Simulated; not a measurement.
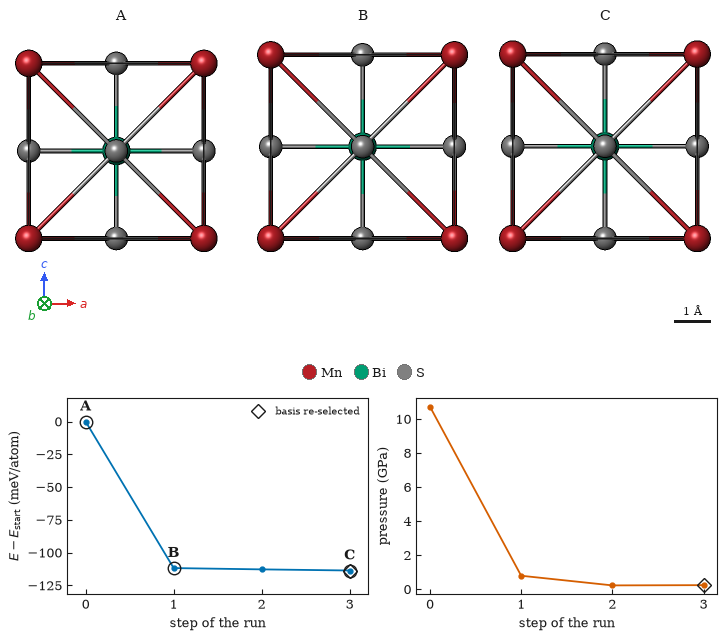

Frames of a relaxation of a crystal of MnBiS₃ (a generated structure, set up in Pm-3m) (coarse preliminary run), marked on the history of the run. The picture is a ball-and-stick view of the cell of the calculation, seen along the b axis.

These are results of DFT PBE, scalar-relativistic, plane waves, PAW, not measurements.

Input file:
```yaml
crystal:
  lattice:
    - [4.87817288, 0.0, 0.0]
    - [0.0, 4.87817288, 0.0]
    - [0.0, 0.0, 4.87817288]
  atoms:
    - { symbol: Mn, position: [0.0, 0.0, 0.0], spin: 4.0 }
    - { symbol: Bi, position: [0.5, 0.5, 0.5] }
    - { symbol: S, position: [0.0, 0.5, 0.5] }
    - { symbol: S, position: [0.5, 0.5, 0.0] }
    - { symbol: S, position: [0.5, 0.0, 0.5] }
basis:
  ecutwfc: 420
kpoints:
  mp_grid: { grid: [4, 4, 4] }
hamiltonian:
  xc: pbe
scf:
  occupations: { method: gaussian, width: 0.1 }
  lower_state_search: "off"
output:
  forces: true
  stress: true
  eigenvalues: true
  populations: true
magnetization:
  spin_polarized: true
relax:
  adjacent_minimum: "off"
  f_tol: 0.04
  max_steps: 70
  cell: { stress_tol: 0.4 }
```

Run as
```bash
dft run input.yaml --threads 1 --pin off --max-ram 2048MiB --backend cpu --events-out ev --progress --plain --runs-dir out
```

### What happens along the run?

No atom moves by more than 0.005 Å relative to the cell. Cell: a = b = c 4.878 → 5.137 Å (+5.3 %). Volume +16.8 %. Near-neighbour distances that change, for instance: Mn1–S3 3.449 → 3.633 Å, Bi2–S3 2.439 → 2.569 Å. The space group stays Pm-3m (No. 221). Over 2 accepted moves (3 points after the start) the energy falls by 114 meV per atom. All forces vanish by symmetry, so only the cell relaxes. Pressure: 10.73 GPa at the start and 0.24 GPa at the end. At 1 point the geometry stayed and the basis and grid were re-selected for the new cell (energy shift of 0.9 meV per atom at most each time). Cost: 20 s on 1 thread of Intel(R) Xeon(R) Platinum 8488C (Sapphire Rapids), on a shared host, peak memory 0.49 GiB. Energy changes below include the shifts from bases selected anew. From step 0 to 1: volume +15.4 %, energy −112 meV per atom. From step 1 to 3: volume +1.2 %, energy −1.9 meV per atom.
